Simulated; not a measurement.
## Br on Sc(0001): change of the work function

Wanted: Δφ(θ) for Br/Sc(0001), starting from the hcp site.

Main program and level: unnamed code; plane-wave DFT, PBEsol, built-in PAW, in the first sound run; inputs show where later runs differ.

## Step 1: Starting point

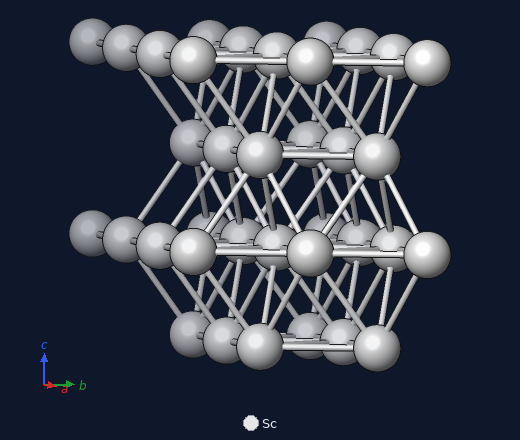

Start, viewed from the side, with the c axis up; scandium white. 3×2×1 cells are drawn. Some periodic images of atoms are drawn too.

The cell holds 4 atoms: 4 Sc. Its edges and angles: a = 3.310 Å, b = 3.310 Å, c = 25.914 Å, α = 90.0°, β = 90.0°, γ = 60.0°. Vacuum lies along c.

Structure file:

```cif
data_structure
_symmetry_space_group_name_H-M 'P 1'
_symmetry_Int_Tables_number 1
_cell_length_a 3.3100
_cell_length_b 3.3100
_cell_length_c 25.9142
_cell_angle_alpha 90.000
_cell_angle_beta 90.000
_cell_angle_gamma 60.000
_cell_volume 245.88
loop_
_atom_site_label
_atom_site_type_symbol
_atom_site_fract_x
_atom_site_fract_y
_atom_site_fract_z
_atom_site_occupancy
Sc1 Sc 0.66667 0.66667 0.34730 1
Sc2 Sc 0.00000 0.00000 0.44910 1
Sc3 Sc 0.66667 0.66667 0.55090 1
Sc4 Sc 0.00000 0.00000 0.65270 1
```

## Step 2: The clean slab

The bare slab comes first, as the zero from which every change is counted. The two lowest layers are held at bulk places and the upper ones relax. The dipole correction removes the false field that a one-sided slab makes across the periodic vacuum, so each face gets a flat vacuum level of its own.

input.yaml

```yaml
crystal:
  lattice:
    - [3.31, 0.0, 0.0]
    - [1.655, 2.8665440865, 0.0]
    - [0.0, 0.0, 25.91421]
  atoms:
    - { symbol: Sc, position: [0.6666666667, 0.6666666667, 0.3472998019] }
    - { symbol: Sc, position: [0.0, 0.0, 0.449099934] }
    - { symbol: Sc, position: [0.6666666667, 0.6666666667, 0.550900066] }
    - { symbol: Sc, position: [0.0, 0.0, 0.6527001981] }
kpoints:
  mp_grid: { grid: [10, 10, 1] }
hamiltonian:
  xc: pbesol
scf:
  occupations: { method: fermi_dirac, width: 0.1 }
  convergence: { dr2_threshold: 1.0e-08 }
efield:
  axis: 3
  dipole_correction: true
  ramp_position: 0.97
  ramp_width: 0.06
relax:
  f_tol: 0.02
  max_steps: 60
  constraints: [{ sites: [0, 1] }]
output:
  write_potential: true
  write_density: true
  volumetric_format: npy
```

Started as:

```bash
$ dft run input.yaml --threads 8 --pin off --max-ram 12288MiB --backend cpu --events-out ev --progress --plain --runs-dir out
```

Numbers of over 12 decimals in the logs are rounded to 6 here.

What it wrote:

```text
Engine: dft, aarch64-unknown-linux-gnu
Pseudopotentials: kind: paw
Pseudopotential: Sc, paw, valence charge 11, recommended cutoff 420 eV (normal), Sc.paw
Functional definition: PBEsol
  exchange = pbesol_x
  correlation = pbesol_c
Crystal: 4 atoms, lattice volume = 245.881 Å³
Basis set: ecut = 420 eV, 4875 PW (Γ), exchange–correlation on 48×48×360 points (8 copies of the dense FFT grid, shifted against one another)
Bands: 27, of which v1, the nominal top of the filled ones, is band 22 counted from 1 (21 counted from 0)
Symmetry: 6 space group operations
k-points: 14 of 100 (time reversal used)
Non-local potential: Sc, projectors of the file, l = 0: 3, l = 1: 2, l = 2: 3, l = 3: 1
PAW form: soft (Blöchl's): semilocal exchange-correlation on the pseudo side does not see the compensation charge
PAW frozen core: Sc, regenerated for the run's functional, and the local potential with it (the file was generated under x = pbe(κ = 0.804, μ = 0.219515), c = pbe(β = 0.066725))
PAW one-centre angular grid: Sc, 590 points (default); XC on 64 Gauss nodes
Initial density: superposition of atomic densities (neutral atoms: chi_scale 0, normalization atom), corrected by the library's trained network
Initial wavefunctions: pseudopotential atomic-orbital guess
Functional: x = pbesol(κ = 0.804, μ = 0.123457), c = pbesol(β = 0.046)
SCF iter   1: F=—  HF=-8443.933158 eV  |F-HF|=—  |Δ(HF+E_count)|=         —  Δρ=3.42e-3  dr2=1.58e-1  ethr=1.77e-3  p=-0.000 e·Å  D=-6.41e-14 V/Å  ΔV_dip=0.00 eV  dr2_dipole=1.30e-6  V_vac-E_F(+/−)=3.58/3.58 eV  ⟨swp⟩=7.2  Hψ=3894  notcnv=0
efield: sawtooth ramp at fractional position 0.9700 (set: `efield.ramp_position`, or a place that a band, a saddle search or an elastic batch's reference lends), width 0.0600; the density the first Hamiltonian is built on has a dipole p = -0.000 e·Å; the dipole correction subtracts the counter field D = -6.41e-14 V/Å, which shifts the + side's vacuum level by +0.00 eV against the − side's; the planar-averaged density in the ramp window peaks in size at 2.2e-5 e/Å³
automatic band count: the SCF goes on with 32 bands, as 27 were too few: the levels above may hold too much charge
preconditioner: auto → LDOS  [metal: Δε(μ)=0.018 eV  Ē_g=2.474 eV  σ=0.100 eV  W_gap=0.05  n_scr=16 (ndim 8)  ℏωp=8.2 eV  f_vac=0.519  D(μ)=9.46/eV (n_scr^D=98)  β→1.0]
SCF iter   2: F=—  HF=-8443.925252 eV  |F-HF|=—  |Δ(HF+E_count)|=   7.91e-3  Δρ=1.63e-3  dr2=4.98e-3  ethr=3.59e-4  p=0.000 e·Å  D=2.86e-6 V/Å  ΔV_dip=-0.00 eV  dr2_dipole=1.35e-6  V_vac-E_F(+/−)=3.66/3.66 eV  ⟨swp⟩=2.0  Hψ=728  notcnv=0
SCF iter   3: F=—  HF=-8443.924733 eV  |F-HF|=—  |Δ(HF+E_count)|=   5.19e-4  Δρ=5.25e-4  dr2=1.27e-3  ethr=1.13e-5  p=-0.000 e·Å  D=-5.62e-6 V/Å  ΔV_dip=0.00 eV  dr2_dipole=5.83e-8  V_vac-E_F(+/−)=3.67/3.67 eV  ⟨swp⟩=2.6  Hψ=857  notcnv=0
SCF iter   4: F=—  HF=-8443.924557 eV  |F-HF|=—  |Δ(HF+E_count)|=   1.76e-4  Δρ=1.32e-4  dr2=2.69e-4  ethr=2.88e-6  p=-0.000 e·Å  D=-7.20e-7 V/Å  ΔV_dip=0.00 eV  dr2_dipole=4.76e-9  V_vac-E_F(+/−)=3.68/3.68 eV  ⟨swp⟩=2.6  Hψ=661  notcnv=0
SCF iter   5: F=—  HF=-8443.924562 eV  |F-HF|=—  |Δ(HF+E_count)|=   5.30e-6  Δρ=4.56e-5  dr2=1.29e-5  ethr=6.11e-7  p=-0.000 e·Å  D=-6.65e-7 V/Å  ΔV_dip=0.00 eV  dr2_dipole=5.23e-11  V_vac-E_F(+/−)=3.68/3.68 eV  ⟨swp⟩=1.0  Hψ=448  notcnv=0
SCF iter   6: F=—  HF=-8443.924584 eV  |F-HF|=—  |Δ(HF+E_count)|=   2.22e-5  Δρ=1.33e-5  dr2=1.73e-6  ethr=2.93e-8  p=-0.000 e·Å  D=-1.13e-7 V/Å  ΔV_dip=0.00 eV  dr2_dipole=1.21e-10  V_vac-E_F(+/−)=3.69/3.69 eV  ⟨swp⟩=2.6  Hψ=693  notcnv=0
SCF iter   7: F=—  HF=-8443.924501 eV  |F-HF|=—  |Δ(HF+E_count)|=   8.31e-5  Δρ=8.30e-6  dr2=2.49e-7  ethr=3.92e-9  p=-0.000 e·Å  D=-2.04e-7 V/Å  ΔV_dip=0.00 eV  dr2_dipole=4.89e-11  V_vac-E_F(+/−)=3.69/3.69 eV  ⟨swp⟩=2.9  Hψ=780  notcnv=0
SCF iter   8: F=—  HF=-8443.924501 eV  |F-HF|=—  |Δ(HF+E_count)|=   7.45e-8  Δρ=2.68e-6  dr2=4.51e-8  ethr=5.67e-10  p=0.000 e·Å  D=3.19e-9 V/Å  ΔV_dip=-0.00 eV  dr2_dipole=8.99e-12  V_vac-E_F(+/−)=3.69/3.69 eV  ⟨swp⟩=2.0  Hψ=705  notcnv=0
SCF iter   9: F=—  HF=-8443.924501 eV  |F-HF|=—  |Δ(HF+E_count)|=   1.67e-8  Δρ=1.06e-6  dr2=1.16e-8  ethr=2.27e-11  p=-0.000 e·Å  D=-2.43e-8 V/Å  ΔV_dip=0.00 eV  dr2_dipole=5.70e-13  V_vac-E_F(+/−)=3.70/3.70 eV  ⟨swp⟩=8.6  Hψ=2421  notcnv=0
SCF iter  10: F=-8443.924501 eV  HF=-8443.924501 eV  |F-HF|=4.11e-10  |Δ(HF+E_count)|=   5.60e-9  Δρ=3.03e-7  dr2=1.14e-9  ethr=2.27e-11  p=0.000 e·Å  D=6.93e-9 V/Å  ΔV_dip=-0.00 eV  dr2_dipole=8.37e-14  V_vac-E_F(+/−)=3.70/3.70 eV  ⟨swp⟩=7.4  Hψ=1993  notcnv=0
SCF 1 converged in 10 iterations: F = -8443.924501 eV  dr2 = 1.14e-9
  greatest PAW one-centre occupation: 0.998 electrons in one spin orbital (limit 2), on the Sc atom at site 2 (counted from 0), in its partial waves of l = 0
relax step   1: F+E_penalty+E_count = -8443.92450115 eV  Δ(F+E_penalty+E_count) = +0.000e0 eV  max|allowed force component| = 3.795e-1 eV/Å  Δτ_max = 0.0000 Å  (10 SCF iters, accepted)
Bands: 32, of which v1, the nominal top of the filled ones, is band 22 counted from 1 (21 counted from 0)
Initial density: handed on by an earlier stage of this run
Initial wavefunctions: those handed on with the density
SCF iter   1: F=—  HF=-8444.045752 eV  |F-HF|=—  |Δ(HF+E_count)|=         —  Δρ=7.70e-3  dr2=1.79e0  ethr=3.10e-3  p=0.000 e·Å  D=1.71e-8 V/Å  ΔV_dip=-0.00 eV  dr2_dipole=8.18e-3  V_vac-E_F(+/−)=3.74/3.74 eV  ⟨swp⟩=3.7  Hψ=1209  notcnv=0
efield: sawtooth ramp at fractional position 0.9700 (set: `efield.ramp_position`, or a place that a band, a saddle search or an elastic batch's reference lends), width 0.0600; the density the first Hamiltonian is built on has a dipole p = 0.000 e·Å; the dipole correction subtracts the counter field D = 1.71e-8 V/Å, which shifts the + side's vacuum level by -0.00 eV against the − side's; the planar-averaged density in the ramp window peaks in size at 3.7e-7 e/Å³
preconditioner: auto → LDOS  [metal: Δε(μ)=0.023 eV  Ē_g=2.502 eV  σ=0.100 eV  W_gap=0.06  n_scr=16 (ndim 8)  ℏωp=8.2 eV  f_vac=0.527  D(μ)=8.29/eV (n_scr^D=74)  β→1.0]
SCF iter   2: F=—  HF=-8443.977643 eV  |F-HF|=—  |Δ(HF+E_count)|=   6.81e-2  Δρ=3.31e-3  dr2=2.65e-1  ethr=3.10e-3  p=0.015 e·Å  D=1.12e-2 V/Å  ΔV_dip=-0.29 eV  dr2_dipole=1.52e-1  V_vac-E_F(+/−)=3.42/3.72 eV  ⟨swp⟩=2.1  Hψ=646  notcnv=0
SCF iter   3: F=—  HF=-8443.969125 eV  |F-HF|=—  |Δ(HF+E_count)|=   8.52e-3  Δρ=1.33e-3  dr2=5.13e-2  ethr=6.03e-4  p=0.007 e·Å  D=4.97e-3 V/Å  ΔV_dip=-0.13 eV  dr2_dipole=7.14e-3  V_vac-E_F(+/−)=3.58/3.71 eV  ⟨swp⟩=2.4  Hψ=549  notcnv=0
[...]
SCF iter   9: F=—  HF=-8443.967543 eV  |F-HF|=—  |Δ(HF+E_count)|=   1.32e-7  Δρ=4.03e-6  dr2=1.68e-7  ethr=3.56e-9  p=0.004 e·Å  D=2.67e-3 V/Å  ΔV_dip=-0.07 eV  dr2_dipole=5.82e-10  V_vac-E_F(+/−)=3.63/3.70 eV  ⟨swp⟩=2.4  Hψ=613  notcnv=0
SCF iter  10: F=—  HF=-8443.967543 eV  |F-HF|=—  |Δ(HF+E_count)|=   1.98e-8  Δρ=1.54e-6  dr2=1.54e-8  ethr=3.83e-10  p=0.004 e·Å  D=2.65e-3 V/Å  ΔV_dip=-0.07 eV  dr2_dipole=1.67e-10  V_vac-E_F(+/−)=3.63/3.70 eV  ⟨swp⟩=2.3  Hψ=649  notcnv=0
SCF iter  11: F=-8443.967543 eV  HF=-8443.967543 eV  |F-HF|=7.20e-10  |Δ(HF+E_count)|=   8.86e-9  Δρ=5.03e-7  dr2=2.41e-9  ethr=2.27e-11  p=0.004 e·Å  D=2.64e-3 V/Å  ΔV_dip=-0.07 eV  dr2_dipole=8.49e-10  V_vac-E_F(+/−)=3.63/3.70 eV  ⟨swp⟩=8.2  Hψ=2347  notcnv=0
SCF 2 converged in 11 iterations: F = -8443.967543 eV  dr2 = 2.41e-9
relax step   2: F+E_penalty+E_count = -8443.96754325 eV  Δ(F+E_penalty+E_count) = -4.304e-2 eV  max|allowed force component| = 8.553e-2 eV/Å  Δτ_max = 0.1942 Å  (11 SCF iters, accepted)
iter 1 solved again at ethr=2.52e-3 eV; its pass at ethr=3.10e-3 eV (dr2=1.11e0 eV) is discarded
SCF iter   1: F=—  HF=-8443.999668 eV  |F-HF|=—  |Δ(HF+E_count)|=         —  Δρ=4.77e-3  dr2=9.59e-1  ethr=2.52e-3  p=0.004 e·Å  D=2.64e-3 V/Å  ΔV_dip=-0.07 eV  dr2_dipole=1.03e-1  V_vac-E_F(+/−)=3.65/3.72 eV  ⟨swp⟩=1.0  Hψ=1636  notcnv=0
efield: sawtooth ramp at fractional position 0.9700 (set: `efield.ramp_position`, or a place that a band, a saddle search or an elastic batch's reference lends), width 0.0600; the density the first Hamiltonian is built on has a dipole p = 0.004 e·Å; the dipole correction subtracts the counter field D = 2.64e-3 V/Å, which shifts the + side's vacuum level by -0.07 eV against the − side's; the planar-averaged density in the ramp window peaks in size at 2.4e-7 e/Å³
preconditioner: auto → LDOS  [metal: Δε(μ)=0.035 eV  Ē_g=2.506 eV  σ=0.100 eV  W_gap=0.09  n_scr=16 (ndim 8)  ℏωp=8.2 eV  f_vac=0.529  D(μ)=8.73/eV (n_scr^D=86)  β→1.0]
SCF iter   2: F=—  HF=-8443.972513 eV  |F-HF|=—  |Δ(HF+E_count)|=   2.72e-2  Δρ=1.72e-3  dr2=1.86e-2  ethr=2.18e-3  p=0.010 e·Å  D=7.15e-3 V/Å  ΔV_dip=-0.19 eV  dr2_dipole=7.08e-3  V_vac-E_F(+/−)=3.53/3.71 eV  ⟨swp⟩=1.3  Hψ=452  notcnv=0
SCF iter   3: F=—  HF=-8443.971241 eV  |F-HF|=—  |Δ(HF+E_count)|=   1.27e-3  Δρ=7.06e-4  dr2=8.98e-3  ethr=4.22e-5  p=0.006 e·Å  D=4.46e-3 V/Å  ΔV_dip=-0.12 eV  dr2_dipole=1.16e-5  V_vac-E_F(+/−)=3.59/3.70 eV  ⟨swp⟩=2.1  Hψ=713  notcnv=0
SCF iter   4: F=—  HF=-8443.971046 eV  |F-HF|=—  |Δ(HF+E_count)|=   1.95e-4  Δρ=3.05e-4  dr2=1.44e-3  ethr=2.04e-5  p=0.006 e·Å  D=4.34e-3 V/Å  ΔV_dip=-0.11 eV  dr2_dipole=3.57e-7  V_vac-E_F(+/−)=3.59/3.70 eV  ⟨swp⟩=1.1  Hψ=450  notcnv=0
SCF iter   5: F=—  HF=-8443.971004 eV  |F-HF|=—  |Δ(HF+E_count)|=   4.16e-5  Δρ=7.26e-5  dr2=3.97e-5  ethr=3.27e-6  p=0.005 e·Å  D=3.89e-3 V/Å  ΔV_dip=-0.10 eV  dr2_dipole=1.14e-5  V_vac-E_F(+/−)=3.60/3.70 eV  ⟨swp⟩=1.0  Hψ=448  notcnv=0
SCF iter   6: F=—  HF=-8443.971047 eV  |F-HF|=—  |Δ(HF+E_count)|=   4.26e-5  Δρ=2.48e-5  dr2=3.54e-6  ethr=9.03e-8  p=0.005 e·Å  D=3.56e-3 V/Å  ΔV_dip=-0.09 eV  dr2_dipole=1.30e-6  V_vac-E_F(+/−)=3.61/3.70 eV  ⟨swp⟩=2.0  Hψ=702  notcnv=0
SCF iter   7: F=—  HF=-8443.970973 eV  |F-HF|=—  |Δ(HF+E_count)|=   7.34e-5  Δρ=1.32e-5  dr2=4.27e-6  ethr=8.05e-9  p=0.005 e·Å  D=3.36e-3 V/Å  ΔV_dip=-0.09 eV  dr2_dipole=1.01e-6  V_vac-E_F(+/−)=3.61/3.70 eV  ⟨swp⟩=2.0  Hψ=696  notcnv=0
SCF iter   8: F=—  HF=-8443.970973 eV  |F-HF|=—  |Δ(HF+E_count)|=   2.35e-7  Δρ=4.14e-6  dr2=1.67e-7  ethr=8.05e-9  p=0.004 e·Å  D=3.25e-3 V/Å  ΔV_dip=-0.08 eV  dr2_dipole=4.38e-8  V_vac-E_F(+/−)=3.62/3.70 eV  ⟨swp⟩=1.4  Hψ=456  notcnv=0
SCF iter   9: F=—  HF=-8443.970973 eV  |F-HF|=—  |Δ(HF+E_count)|=   5.91e-8  Δρ=2.04e-6  dr2=5.46e-8  ethr=3.80e-10  p=0.004 e·Å  D=3.18e-3 V/Å  ΔV_dip=-0.08 eV  dr2_dipole=3.48e-9  V_vac-E_F(+/−)=3.62/3.70 eV  ⟨swp⟩=2.0  Hψ=621  notcnv=0
SCF iter  10: F=-8443.970973 eV  HF=-8443.970973 eV  |F-HF|=1.42e-9  |Δ(HF+E_count)|=   1.09e-8  Δρ=7.98e-7  dr2=4.37e-9  ethr=2.27e-11  p=0.004 e·Å  D=3.17e-3 V/Å  ΔV_dip=-0.08 eV  dr2_dipole=3.12e-10  V_vac-E_F(+/−)=3.62/3.70 eV  ⟨swp⟩=6.9  Hψ=2488  notcnv=0
SCF 3 converged in 10 iterations: F = -8443.970973 eV  dr2 = 4.37e-9
relax step   3: F+E_penalty+E_count = -8443.97097349 eV  Δ(F+E_penalty+E_count) = -3.430e-3 eV  max|allowed force component| = 1.470e-2 eV/Å  Δτ_max = 0.0967 Å  (10 SCF iters, accepted)
NSCF: frozen V_eff on 14 k-points
the band table was solved once a step of the walk had ended and its energy, with any forces and stress, was formed, with the checks that follow a solve (2024 applications of the Hamiltonian). They found nothing against the state; the energy, forces and stress were not computed again (output.eigenvalues in the input reference)
WARN: The output density's exchange-correlation potential varies sharply where the density is thin. Do not read a vacuum level from v_tot or v_xc, or from such a field of the output density. On a cell that repeats whose density bears no net charge and no dipole along the vacuum's axis use v_es (v_loc + v_h of the components); under efield.dipole_correction with no amplitude use v_es + v_field, which holds any externa [...]
SCF converged after 10 iterations
Free energy (F): -8443.970973 eV
Harris-Foulkes:  -8443.970973 eV  (|F-HF|=1.42e-9)
Internal energy: -8443.655289 eV  (E = F + TS)
E sigma→0 (E₀):  -8443.813131 eV
Entropy (-TS):   -0.315685 eV (-78.921 meV/atom)
Fermi energy:    1.631285 eV
Dipole field:    D = 0.003145 V/Å  (p = 0.004274 e·Å, saw-weighted, corrected)
Work function:   Φ+ = 3.6186 eV   Φ− = 3.7001 eV
Levels:          The Fermi level and band energies are counted from a zero that moves with the ramp; work functions are not
--- Per-component energies (eV) ---
  E_band       = -1009.797473
  E_kinetic    = 1038.516099
  E_local      = -33640.360128  (includes V_loc(G=0)·N_el)
  E_nonlocal   = 339.036284
  E_hartree    = 16113.354515
  E_xc         = -409.754057
  E_vxc        = -509.393000  (∫ρ·V_xc dr)
  E_paw        = -3728.514286  (= ΣΔE_a)
  E_vpaw       = -464.327159  (= ΣTr[D̂ρ^β])
  E_aug_tail   = 0.000041  (compensation charges beyond the density's cutoff)
  E_efield     = 0.000007  (sawtooth field / dipole correction)
  E_vefield    = 0.013355  (∫n·V_field dr)
  E_ewald      = 11843.550136
  E_core_change = 0.516100  (= ΣΔE_core)
  E_smearing   = -0.315685  (= −TS)
  E_closure    = -0.000000  (closes the sum)
  Σ components = -8443.970973   (vs F -8443.970973, Δ=0.00e0)
--- Forces (eV/Å), atoms counted from 1 ---
  atom   1  Sc     0.00000000     0.00000000     0.36870464
  atom   2  Sc     0.00000000     0.00000000    -0.39235758
  atom   3  Sc     0.00000000    -0.00000000     0.00895803
  atom   4  Sc     0.00000000     0.00000000     0.01470339
  max |Σ_I F_I| component: 8.48e-6 eV/Å
--- Band table (eV; the first three rows and the last of 14) ---
  k-point 0: bands = [... 18 lower, -1.4565, -0.3958, 1.6938, 1.7469, 2.2996, 2.7692, 2.9604, 2.9604, ... 6 higher]
  k-point 1: bands = [... 18 lower, -1.2579, -0.2097, 1.7068, 1.7838, 2.1667, 2.6602, 2.7908, 2.8520, ... 6 higher]
  k-point 2: bands = [... 18 lower, -0.7143, 0.2765, 1.6259, 1.7333, 1.9466, 2.3352, 2.3912, 2.6693, ... 6 higher]
  k-point 13: bands = [... 18 lower, 1.0210, 1.1510, 1.2196, 1.4658, 1.6639, 1.9530, 2.0510, 2.2085, ... 6 higher]
--- Relaxed structure (3 steps of the walk, 3 accepted, 0 SCFs on fresh bases) ---
  F+E_penalty+E_count = -8443.97097349 eV   max|allowed force component| = 1.470e-2 eV/Å
  atoms:
    - { symbol: Sc, position: [0.666667, 0.666667, 0.3472998019] }
    - { symbol: Sc, position: [0.0, 0.0, 0.449099934] }
    - { symbol: Sc, position: [0.666667, 0.666667, 0.547244] }
    - { symbol: Sc, position: [-9.388419386500273e-18, -3.755367754600107e-18, 0.641475] }
```

Run time: 3.8 s. Hardware: 8 threads of Arm Neoverse V2, shared host; peak memory 0.75 GiB; 27 s of CPU time.

The steps of the relaxation:

| step | energy less that of the first step (eV) | largest force component (eV/Å) |
| --- | --- | --- |
| 1 | 0.0000 | 0.3795 |
| 2 | -0.0430 | 0.0855 |
| 3 | -0.0465 | 0.0147 |

Forces are held to the 6 operations that the run works with; a distortion that breaks them can't arise in this run.

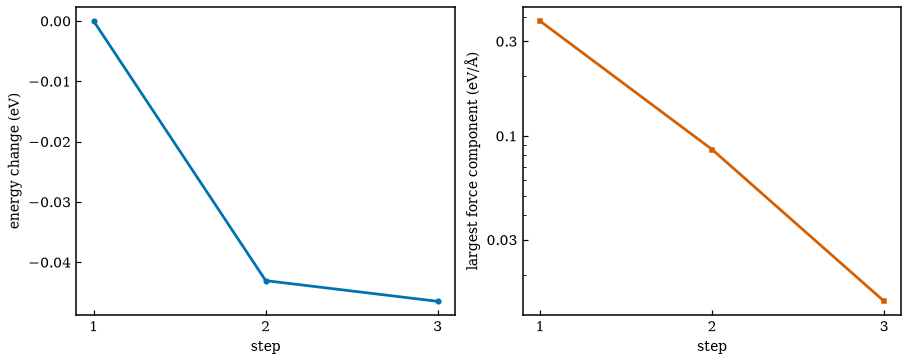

Energy and largest force along the relaxation.

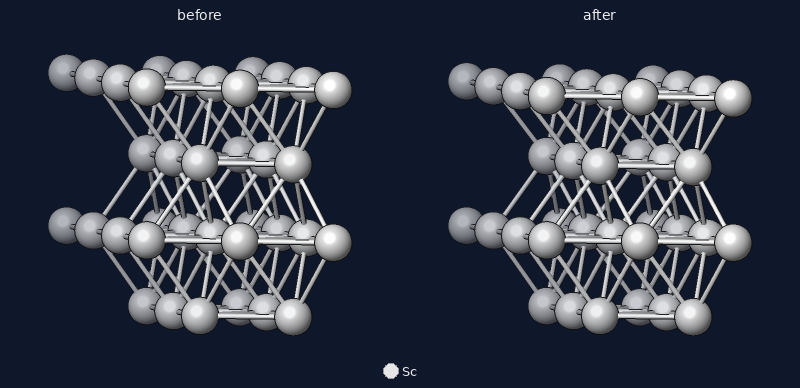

Before and after, at one scale.

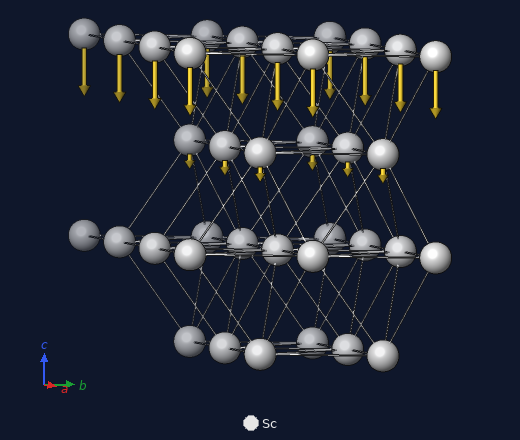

Displacements in the relaxation, exaggerated; the longest in the cell stands for 0.29 Å. 3×2×1 cells are drawn. Some periodic images of atoms are drawn too.

The atoms that moved most (Å):

| atom | dx | dy | dz | length |
| --- | --- | --- | --- | --- |
| Sc4 | 0.000 | 0.000 | -0.291 | 0.291 |
| Sc3 | 0.000 | 0.000 | -0.095 | 0.095 |

The relaxed structure:

```xyz
4
Lattice="3.3100 0.0000 0.0000 1.6550 2.8665 0.0000 0.0000 0.0000 25.9142" Properties=species:S:1:pos:R:3
Sc    3.3100    1.9110    9.0000
Sc    0.0000    0.0000   11.6381
Sc    3.3100    1.9110   14.1814
Sc    0.0000    0.0000   16.6233
```

This step gave:

```yaml
energy_at_zero_smearing: -8443.8131 eV
work_function_upper_face: 3.619 eV
work_function_lower_face: 3.700 eV
dipole_along_the_normal: 0.004274 e·Å
step_between_the_vacuum_levels: -0.08150 eV
```

Running mean over 2.638 Å of the planar mean; the ramp of the sawtooth is left out. Table of electron's electrostatic potential energy less the Fermi level by z:

| z (Å) | electron's electrostatic potential energy less the Fermi level (eV) |
| --- | --- |
| 4 | 3.70 |
| 6 | 3.44 |
| 8 | -3.43 |
| 10 | -5.19 |
| 12 | -5.26 |
| 14 | -5.15 |
| 16 | -5.85 |
| 18 | -1.23 |
| 20 | 3.50 |
| 22 | 3.62 |

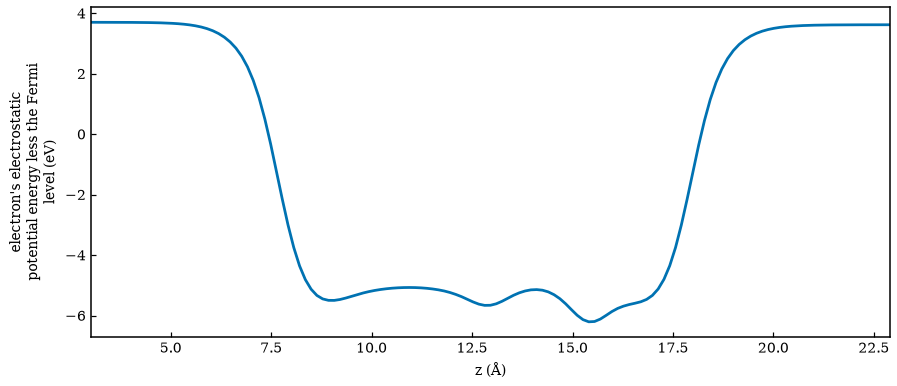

Electron's electrostatic potential energy less the Fermi level against z.

The relaxation took 3 steps and lowered the energy by 0.046 eV; the largest force on the free atoms ends at 0.015 eV/Å.

The work function of the upper face is 3.62 eV.

(Part 1 of 6 ends here.)

[Logs are printed without paths, hosts, clocks, repeated set-up lines and the standing remarks that a program may print on its own settings, such as how far it seeks lower states.]

[Hosts, paths, dates, database ids (printed as entryN), source tags and the programs' standing remarks are cut or masked in the printed files.]

[Maps of the electrostatic potential energy from the program leave out the sawtooth potential of an applied field or a dipole correction, so their vacuum need not be flat; planar profiles and work functions include it.]
